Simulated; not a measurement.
# AlNH₃F: molecular dynamics (part 1 of 3)

AlNH₃F, computed with RKS PBE-D4/def2-SVP.

It belongs to a series of runs on one base structure; here: dynamics from the highest image of the converged band. Figures and captions count atoms from 1; the log counts them from 0 in places.

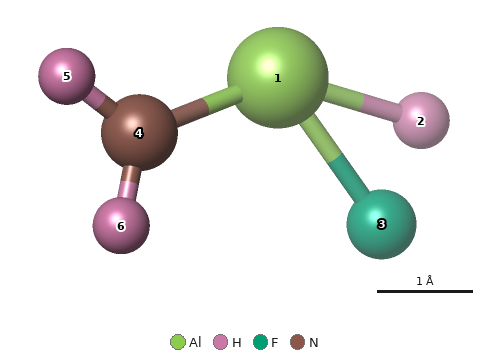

*The input geometry (ball-and-stick view, seen at a tilt; atoms are numbered from 1 in the order of the input). Sticks mark near contacts.*

**Input file**
```yaml
crystal:
  periodic: [false, false, false]
  atoms:
    - { symbol: Al, position_ang: [-0.348107, -0.332407, 0.531255] }
    - { symbol: H, position_ang: [1.28616, -0.131835, 1.1024] }
    - { symbol: F, position_ang: [1.354567, 0.403698, 0.001509] }
    - { symbol: "N", position_ang: [-1.4949, -0.043153, -0.814407] }
    - { symbol: H, position_ang: [-2.479705, -0.323699, -0.824486] }
    - { symbol: H, position_ang: [-1.261016, 0.427398, -1.695368] }
basis:
  gaussian: { orbitals: def2-SVP }
hamiltonian:
  xc: pbe
  dispersion: d4
md:
  timestep: 0.5
  n_steps: 200
  ensemble: nve
  temperature: 300.0
  initial_velocities: maxwell_boltzmann
  seed: 6171
```

Launched with:
```bash
dft run input.yaml --threads 1 --pin off --max-ram 2048MiB --backend cpu --events-out ev --progress --plain --runs-dir out
```

**The program's output**
```
Engine: dft, aarch64-unknown-linux-gnu
Functional definition: PBE
  parameter kappa = 0.804
  parameter beta = 0.06672455060314922
  exchange = pbe_x(kappa = kappa, mu = beta*pi^2/3)
  correlation = pbe_c(beta = beta)
687 factors; their error is unknown
mean field evaluation 1: about -10828.7289 eV, gradient 7.1e1 eV
mean field evaluation 2: about -10771.1713 eV, gradient 1.5e2 eV
mean field evaluation 4: about -10838.2237 eV, gradient 1.3e1 eV
mean field evaluation 8: about -10838.8722 eV, gradient 5.7e-2 eV
mean field evaluation 16: about -10838.8362 eV, gradient 5.0e-5 eV
mean field -10838.83622209 eV, -398.3198843348 hartree, gradient 5.0e-5 eV, S^2 0.000000; 0 other end points of the search recorded, 0 dependent functions left out
the calculation of the forces begins
reference -10838.83625845 eV, -398.3198856709 hartree; 16, 16 occupied and 45, 45 virtual orbitals, 687 factors
md step     0: t =     0.00 fs  T =   300.0 K  F+E_penalty+E_count = -10838.90681825 eV  E_kin = 0.155112 eV  conserved = -10838.75170626 eV  (26 SCF iters)
these checks for a lower state are left out or cut short: starts, cluster_reference, orbital_swaps, neighbouring_geometries, increment
687 factors; their error is unknown
mean field -10838.83359286 eV, -398.3197877123 hartree, gradient 1.7e-5 eV, S^2 0.000000; 0 other end points of the search recorded, 0 dependent functions left out
the calculation of the forces begins
reference -10838.83362922 eV, -398.3197890486 hartree; 16, 16 occupied and 45, 45 virtual orbitals, 687 factors
md step     1: t =     0.50 fs  T =   295.8 K  F+E_penalty+E_count = -10838.90462786 eV  E_kin = 0.152956 eV  conserved = -10838.75167162 eV  (29 SCF iters)
[... from here on the SCF iterations and repeated set-up lines of each step are left out, up to the last step ...]
md step     2: t =     1.00 fs  T =   284.7 K  F+E_penalty+E_count = -10838.89878523 eV  E_kin = 0.147197 eV  conserved = -10838.75158808 eV  (29 SCF iters)
md step     3: t =     1.50 fs  T =   269.1 K  F+E_penalty+E_count = -10838.89060036 eV  E_kin = 0.139115 eV  conserved = -10838.75148507 eV  (29 SCF iters)
md step     4: t =     2.00 fs  T =   252.0 K  F+E_penalty+E_count = -10838.88169647 eV  E_kin = 0.130302 eV  conserved = -10838.75139416 eV  (29 SCF iters)
md step     5: t =     2.50 fs  T =   236.3 K  F+E_penalty+E_count = -10838.87351178 eV  E_kin = 0.122174 eV  conserved = -10838.75133827 eV  (29 SCF iters)
md step     6: t =     3.00 fs  T =   223.6 K  F+E_penalty+E_count = -10838.86693477 eV  E_kin = 0.115609 eV  conserved = -10838.75132531 eV  (30 SCF iters)
md step     7: t =     3.50 fs  T =   214.4 K  F+E_penalty+E_count = -10838.86217554 eV  E_kin = 0.110828 eV  conserved = -10838.75134714 eV  (29 SCF iters)
md step     8: t =     4.00 fs  T =   207.9 K  F+E_penalty+E_count = -10838.85889299 eV  E_kin = 0.107510 eV  conserved = -10838.75138318 eV  (29 SCF iters)
md step     9: t =     4.50 fs  T =   203.3 K  F+E_penalty+E_count = -10838.85652073 eV  E_kin = 0.105113 eV  conserved = -10838.75140749 eV  (30 SCF iters)
md step    10: t =     5.00 fs  T =   199.7 K  F+E_penalty+E_count = -10838.85467634 eV  E_kin = 0.103278 eV  conserved = -10838.75139823 eV  (29 SCF iters)
md step    11: t =     5.50 fs  T =   197.6 K  F+E_penalty+E_count = -10838.85350236 eV  E_kin = 0.102155 eV  conserved = -10838.75134746 eV  (29 SCF iters)
md step    12: t =     6.00 fs  T =   198.3 K  F+E_penalty+E_count = -10838.85378540 eV  E_kin = 0.102518 eV  conserved = -10838.75126782 eV  (29 SCF iters)
md step    13: t =     6.50 fs  T =   204.2 K  F+E_penalty+E_count = -10838.85675522 eV  E_kin = 0.105564 eV  conserved = -10838.75119100 eV  (29 SCF iters)
md step    14: t =     7.00 fs  T =   217.5 K  F+E_penalty+E_count = -10838.86359540 eV  E_kin = 0.112440 eV  conserved = -10838.75115540 eV  (29 SCF iters)
md step    15: t =     7.50 fs  T =   239.2 K  F+E_penalty+E_count = -10838.87486011 eV  E_kin = 0.123673 eV  conserved = -10838.75118742 eV  (29 SCF iters)
md step    16: t =     8.00 fs  T =   268.4 K  F+E_penalty+E_count = -10838.89008043 eV  E_kin = 0.138792 eV  conserved = -10838.75128821 eV  (29 SCF iters)
md step    17: t =     8.50 fs  T =   302.3 K  F+E_penalty+E_count = -10838.90775873 eV  E_kin = 0.156323 eV  conserved = -10838.75143538 eV  (29 SCF iters)
md step    18: t =     9.00 fs  T =   336.8 K  F+E_penalty+E_count = -10838.92572445 eV  E_kin = 0.174124 eV  conserved = -10838.75160086 eV  (29 SCF iters)
md step    19: t =     9.50 fs  T =   367.2 K  F+E_penalty+E_count = -10838.94160702 eV  E_kin = 0.189841 eV  conserved = -10838.75176605 eV  (29 SCF iters)
md step    20: t =    10.00 fs  T =   389.2 K  F+E_penalty+E_count = -10838.95316953 eV  E_kin = 0.201240 eV  conserved = -10838.75192955 eV  (28 SCF iters)
md step    21: t =    10.50 fs  T =   399.0 K  F+E_penalty+E_count = -10838.95840808 eV  E_kin = 0.206316 eV  conserved = -10838.75209255 eV  (28 SCF iters)
md step    22: t =    11.00 fs  T =   393.4 K  F+E_penalty+E_count = -10838.95561357 eV  E_kin = 0.203384 eV  conserved = -10838.75222955 eV  (29 SCF iters)
md step    23: t =    11.50 fs  T =   370.5 K  F+E_penalty+E_count = -10838.94381217 eV  E_kin = 0.191553 eV  conserved = -10838.75225958 eV  (28 SCF iters)
md step    24: t =    12.00 fs  T =   332.4 K  F+E_penalty+E_count = -10838.92394342 eV  E_kin = 0.171884 eV  conserved = -10838.75205980 eV  (27 SCF iters)
md step    25: t =    12.50 fs  T =   288.0 K  F+E_penalty+E_count = -10838.90048505 eV  E_kin = 0.148920 eV  conserved = -10838.75156514 eV  (27 SCF iters)
md step    26: t =    13.00 fs  T =   253.6 K  F+E_penalty+E_count = -10838.88203408 eV  E_kin = 0.131110 eV  conserved = -10838.75092411 eV  (28 SCF iters)
md step    27: t =    13.50 fs  T =   248.0 K  F+E_penalty+E_count = -10838.87876053 eV  E_kin = 0.128236 eV  conserved = -10838.75052435 eV  (28 SCF iters)
md step    28: t =    14.00 fs  T =   282.3 K  F+E_penalty+E_count = -10838.89668068 eV  E_kin = 0.145966 eV  conserved = -10838.75071504 eV  (28 SCF iters)
md step    29: t =    14.50 fs  T =   350.7 K  F+E_penalty+E_count = -10838.93277696 eV  E_kin = 0.181332 eV  conserved = -10838.75144534 eV  (28 SCF iters)
md step    30: t =    15.00 fs  T =   432.4 K  F+E_penalty+E_count = -10838.97584845 eV  E_kin = 0.223565 eV  conserved = -10838.75228310 eV  (28 SCF iters)
md step    31: t =    15.50 fs  T =   502.8 K  F+E_penalty+E_count = -10839.01277822 eV  E_kin = 0.259974 eV  conserved = -10838.75280447 eV  (28 SCF iters)
md step    32: t =    16.00 fs  T =   545.4 K  F+E_penalty+E_count = -10839.03485378 eV  E_kin = 0.281971 eV  conserved = -10838.75288316 eV  (27 SCF iters, 3 dispersion substeps)
md step    33: t =    16.50 fs  T =   555.7 K  F+E_penalty+E_count = -10839.03998411 eV  E_kin = 0.287343 eV  conserved = -10838.75264154 eV  (27 SCF iters, 3 dispersion substeps)
md step    34: t =    17.00 fs  T =   539.3 K  F+E_penalty+E_count = -10839.03112475 eV  E_kin = 0.278852 eV  conserved = -10838.75227286 eV  (27 SCF iters, 3 dispersion substeps)
md step    35: t =    17.50 fs  T =   505.9 K  F+E_penalty+E_count = -10839.01348840 eV  E_kin = 0.261578 eV  conserved = -10838.75191024 eV  (29 SCF iters, 3 dispersion substeps)
md step    36: t =    18.00 fs  T =   465.9 K  F+E_penalty+E_count = -10838.99248499 eV  E_kin = 0.240884 eV  conserved = -10838.75160121 eV  (29 SCF iters, 3 dispersion substeps)
md step    37: t =    18.50 fs  T =   428.5 K  F+E_penalty+E_count = -10838.97288429 eV  E_kin = 0.221543 eV  conserved = -10838.75134105 eV  (29 SCF iters, 3 dispersion substeps)
md step    38: t =    19.00 fs  T =   401.6 K  F+E_penalty+E_count = -10838.95878176 eV  E_kin = 0.207666 eV  conserved = -10838.75111543 eV  (29 SCF iters, 3 dispersion substeps)
md step    39: t =    19.50 fs  T =   392.3 K  F+E_penalty+E_count = -10838.95374043 eV  E_kin = 0.202810 eV  conserved = -10838.75092994 eV  (29 SCF iters, 3 dispersion substeps)
md step    40: t =    20.00 fs  T =   405.8 K  F+E_penalty+E_count = -10838.96065981 eV  E_kin = 0.209838 eV  conserved = -10838.75082179 eV  (29 SCF iters, 3 dispersion substeps)
md step    41: t =    20.50 fs  T =   445.5 K  F+E_penalty+E_count = -10838.98119174 eV  E_kin = 0.230334 eV  conserved = -10838.75085749 eV  (27 SCF iters, 3 dispersion substeps)
md step    42: t =    21.00 fs  T =   509.8 K  F+E_penalty+E_count = -10839.01473416 eV  E_kin = 0.263610 eV  conserved = -10838.75112383 eV  (28 SCF iters, 3 dispersion substeps)
md step    43: t =    21.50 fs  T =   590.8 K  F+E_penalty+E_count = -10839.05718614 eV  E_kin = 0.305483 eV  conserved = -10838.75170285 eV  (28 SCF iters, 3 dispersion substeps)
md step    44: t =    22.00 fs  T =   671.7 K  F+E_penalty+E_count = -10839.09990960 eV  E_kin = 0.347301 eV  conserved = -10838.75260883 eV  (29 SCF iters, 3 dispersion substeps)
md step    45: t =    22.50 fs  T =   727.7 K  F+E_penalty+E_count = -10839.12991014 eV  E_kin = 0.376247 eV  conserved = -10838.75366287 eV  (28 SCF iters, 3 dispersion substeps)
md step    46: t =    23.00 fs  T =   732.5 K  F+E_penalty+E_count = -10839.13307100 eV  E_kin = 0.378723 eV  conserved = -10838.75434767 eV  (28 SCF iters, 3 dispersion substeps)
md step    47: t =    23.50 fs  T =   673.7 K  F+E_penalty+E_count = -10839.10220976 eV  E_kin = 0.348319 eV  conserved = -10838.75389094 eV  (27 SCF iters, 3 dispersion substeps)
md step    48: t =    24.00 fs  T =   572.3 K  F+E_penalty+E_count = -10839.04787159 eV  E_kin = 0.295893 eV  conserved = -10838.75197844 eV  (27 SCF iters, 3 dispersion substeps)
md step    49: t =    24.50 fs  T =   486.0 K  F+E_penalty+E_count = -10839.00106373 eV  E_kin = 0.251301 eV  conserved = -10838.74976236 eV  (28 SCF iters, 3 dispersion substeps)
md step    50: t =    25.00 fs  T =   475.5 K  F+E_penalty+E_count = -10838.99516069 eV  E_kin = 0.245851 eV  conserved = -10838.74930995 eV  (27 SCF iters, 3 dispersion substeps)
md step    51: t =    25.50 fs  T =   552.5 K  F+E_penalty+E_count = -10839.03677359 eV  E_kin = 0.285659 eV  conserved = -10838.75111443 eV  (28 SCF iters, 3 dispersion substeps)
md step    52: t =    26.00 fs  T =   668.5 K  F+E_penalty+E_count = -10839.09905109 eV  E_kin = 0.345640 eV  conserved = -10838.75341150 eV  (29 SCF iters, 3 dispersion substeps)
md step    53: t =    26.50 fs  T =   757.6 K  F+E_penalty+E_count = -10839.14622911 eV  E_kin = 0.391726 eV  conserved = -10838.75450307 eV  (27 SCF iters, 3 dispersion substeps)
md step    54: t =    27.00 fs  T =   782.7 K  F+E_penalty+E_count = -10839.15889002 eV  E_kin = 0.404673 eV  conserved = -10838.75421674 eV  (27 SCF iters, 3 dispersion substeps)
md step    55: t =    27.50 fs  T =   745.0 K  F+E_penalty+E_count = -10839.13844468 eV  E_kin = 0.385212 eV  conserved = -10838.75323298 eV  (27 SCF iters, 3 dispersion substeps)
md step    56: t =    28.00 fs  T =   669.2 K  F+E_penalty+E_count = -10839.09814758 eV  E_kin = 0.345984 eV  conserved = -10838.75216395 eV  (27 SCF iters, 3 dispersion substeps)
md step    57: t =    28.50 fs  T =   585.1 K  F+E_penalty+E_count = -10839.05379765 eV  E_kin = 0.302501 eV  conserved = -10838.75129618 eV  (28 SCF iters, 3 dispersion substeps)
md step    58: t =    29.00 fs  T =   518.5 K  F+E_penalty+E_count = -10839.01881395 eV  E_kin = 0.268109 eV  conserved = -10838.75070483 eV  (28 SCF iters, 3 dispersion substeps)
md step    59: t =    29.50 fs  T =   487.7 K  F+E_penalty+E_count = -10839.00256569 eV  E_kin = 0.252165 eV  conserved = -10838.75040068 eV  (27 SCF iters, 3 dispersion substeps)
md step    60: t =    30.00 fs  T =   501.8 K  F+E_penalty+E_count = -10839.00988522 eV  E_kin = 0.259474 eV  conserved = -10838.75041150 eV  (28 SCF iters, 3 dispersion substeps)
md step    61: t =    30.50 fs  T =   560.3 K  F+E_penalty+E_count = -10839.04052235 eV  E_kin = 0.289720 eV  conserved = -10838.75080257 eV  (28 SCF iters, 3 dispersion substeps)
md step    62: t =    31.00 fs  T =   651.0 K  F+E_penalty+E_count = -10839.08821773 eV  E_kin = 0.336569 eV  conserved = -10838.75164824 eV  (27 SCF iters, 3 dispersion substeps)
md step    63: t =    31.50 fs  T =   748.4 K  F+E_penalty+E_count = -10839.13988176 eV  E_kin = 0.386946 eV  conserved = -10838.75293608 eV  (27 SCF iters, 3 dispersion substeps)
md step    64: t =    32.00 fs  T =   816.2 K  F+E_penalty+E_count = -10839.17640870 eV  E_kin = 0.422032 eV  conserved = -10838.75437717 eV  (27 SCF iters, 3 dispersion substeps)
md step    65: t =    32.50 fs  T =   817.6 K  F+E_penalty+E_count = -10839.17790846 eV  E_kin = 0.422711 eV  conserved = -10838.75519740 eV  (27 SCF iters, 3 dispersion substeps)
md step    66: t =    33.00 fs  T =   737.8 K  F+E_penalty+E_count = -10839.13581437 eV  E_kin = 0.381492 eV  conserved = -10838.75432250 eV  (27 SCF iters, 3 dispersion substeps)
md step    67: t =    33.50 fs  T =   611.5 K  F+E_penalty+E_count = -10839.06771360 eV  E_kin = 0.316147 eV  conserved = -10838.75156675 eV  (28 SCF iters, 3 dispersion substeps)
md step    68: t =    34.00 fs  T =   518.8 K  F+E_penalty+E_count = -10839.01721732 eV  E_kin = 0.268238 eV  conserved = -10838.74897944 eV  (28 SCF iters, 3 dispersion substeps)
md step    69: t =    34.50 fs  T =   529.1 K  F+E_penalty+E_count = -10839.02282860 eV  E_kin = 0.273567 eV  conserved = -10838.74926126 eV  (28 SCF iters, 3 dispersion substeps)
md step    70: t =    35.00 fs  T =   635.1 K  F+E_penalty+E_count = -10839.08044107 eV  E_kin = 0.328367 eV  conserved = -10838.75207429 eV  (28 SCF iters, 3 dispersion substeps)
md step    71: t =    35.50 fs  T =   760.8 K  F+E_penalty+E_count = -10839.14792219 eV  E_kin = 0.393351 eV  conserved = -10838.75457132 eV  (27 SCF iters, 3 dispersion substeps)
md step    72: t =    36.00 fs  T =   831.5 K  F+E_penalty+E_count = -10839.18504571 eV  E_kin = 0.429916 eV  conserved = -10838.75512954 eV  (27 SCF iters, 3 dispersion substeps)
md step    73: t =    36.50 fs  T =   821.7 K  F+E_penalty+E_count = -10839.17906917 eV  E_kin = 0.424867 eV  conserved = -10838.75420223 eV  (27 SCF iters, 3 dispersion substeps)
md step    74: t =    37.00 fs  T =   750.3 K  F+E_penalty+E_count = -10839.14074801 eV  E_kin = 0.387935 eV  conserved = -10838.75281265 eV  (27 SCF iters, 3 dispersion substeps)
md step    75: t =    37.50 fs  T =   654.1 K  F+E_penalty+E_count = -10839.08980784 eV  E_kin = 0.338214 eV  conserved = -10838.75159411 eV  (28 SCF iters, 3 dispersion substeps)
md step    76: t =    38.00 fs  T =   568.6 K  F+E_penalty+E_count = -10839.04473176 eV  E_kin = 0.293976 eV  conserved = -10838.75075567 eV  (28 SCF iters, 3 dispersion substeps)
md step    77: t =    38.50 fs  T =   519.1 K  F+E_penalty+E_count = -10839.01871154 eV  E_kin = 0.268394 eV  conserved = -10838.75031776 eV  (28 SCF iters, 3 dispersion substeps)
md step    78: t =    39.00 fs  T =   519.2 K  F+E_penalty+E_count = -10839.01874453 eV  E_kin = 0.268462 eV  conserved = -10838.75028221 eV  (28 SCF iters, 3 dispersion substeps)
md step    79: t =    39.50 fs  T =   569.9 K  F+E_penalty+E_count = -10839.04534654 eV  E_kin = 0.294653 eV  conserved = -10838.75069372 eV  (27 SCF iters, 3 dispersion substeps)
md step    80: t =    40.00 fs  T =   658.1 K  F+E_penalty+E_count = -10839.09190043 eV  E_kin = 0.340283 eV  conserved = -10838.75161707 eV  (28 SCF iters, 3 dispersion substeps)
md step    81: t =    40.50 fs  T =   756.2 K  F+E_penalty+E_count = -10839.14400778 eV  E_kin = 0.390980 eV  conserved = -10838.75302781 eV  (27 SCF iters, 3 dispersion substeps)
md step    82: t =    41.00 fs  T =   823.9 K  F+E_penalty+E_count = -10839.18057409 eV  E_kin = 0.425978 eV  conserved = -10838.75459563 eV  (27 SCF iters, 3 dispersion substeps)
md step    83: t =    41.50 fs  T =   820.7 K  F+E_penalty+E_count = -10839.17980189 eV  E_kin = 0.424352 eV  conserved = -10838.75545006 eV  (27 SCF iters, 3 dispersion substeps)
md step    84: t =    42.00 fs  T =   731.9 K  F+E_penalty+E_count = -10839.13282060 eV  E_kin = 0.378410 eV  conserved = -10838.75441034 eV  (27 SCF iters, 3 dispersion substeps)
md step    85: t =    42.50 fs  T =   596.7 K  F+E_penalty+E_count = -10839.05989050 eV  E_kin = 0.308517 eV  conserved = -10838.75137351 eV  (27 SCF iters, 3 dispersion substeps)
md step    86: t =    43.00 fs  T =   502.7 K  F+E_penalty+E_count = -10839.00868262 eV  E_kin = 0.259929 eV  conserved = -10838.74875313 eV  (28 SCF iters, 3 dispersion substeps)
md step    87: t =    43.50 fs  T =   519.5 K  F+E_penalty+E_count = -10839.01799412 eV  E_kin = 0.268597 eV  conserved = -10838.74939693 eV  (28 SCF iters, 3 dispersion substeps)
md step    88: t =    44.00 fs  T =   630.3 K  F+E_penalty+E_count = -10839.07843898 eV  E_kin = 0.325901 eV  conserved = -10838.75253814 eV  (28 SCF iters, 3 dispersion substeps)
md step    89: t =    44.50 fs  T =   750.1 K  F+E_penalty+E_count = -10839.14283953 eV  E_kin = 0.387855 eV  conserved = -10838.75498448 eV  (27 SCF iters, 3 dispersion substeps)
```

Timing: the PBE-D4/def2-SVP dynamics run behind this (6 atoms in its input) took 3.3 min on one thread of Arm Neoverse V2, with a peak memory of 0.093 GiB. The host was shared, and the program was a development build.
